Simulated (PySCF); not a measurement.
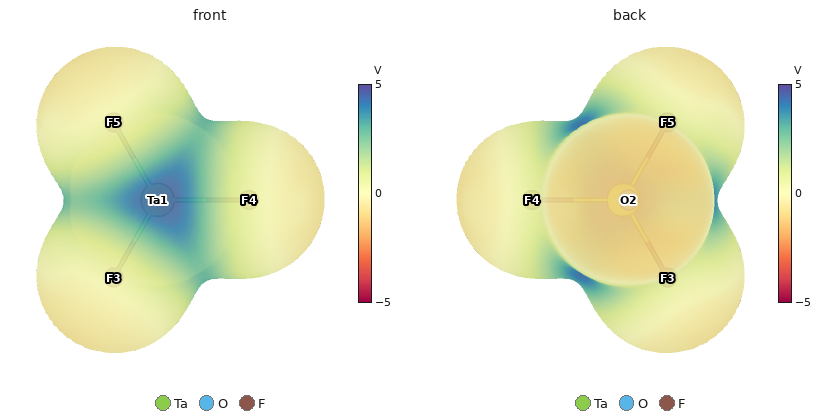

Figure 1: F₃OTa. The molecular electrostatic potential painted on the density surface at 0.002 e/bohr³, seen from the front and from behind; red is negative and blue positive.

Core potentials replace the inner electrons of Ta.

These are results of RKS r2SCAN, Ta def2-SVP with ECP60, O def2-SVP, F def2-SVP; non-relativistic Hamiltonian with scalar-relativistic core potentials where named; density fitting (PySCF), not measurements.

```tsv
atom	x (Å)	y (Å)	z (Å)
Ta	-0.0845	0.0000	-0.0344
O	1.3145	0.0000	-1.0321
F	0.0246	1.5541	1.0122
F	-1.5594	0.0000	-1.1968
F	0.0246	-1.5541	1.0122
```

Describe the electrostatic potential map.

Answer. The most negative region (about −1.3 V) lies over O2, the most positive (about +4.4 V) over Ta1. O2 is a likely acceptor of a hydrogen bond.

Timing: the PySCF run behind this (5 atoms in its input) took 11 s of wall time on 2 threads of Arm Neoverse V2. The host was shared with other jobs.
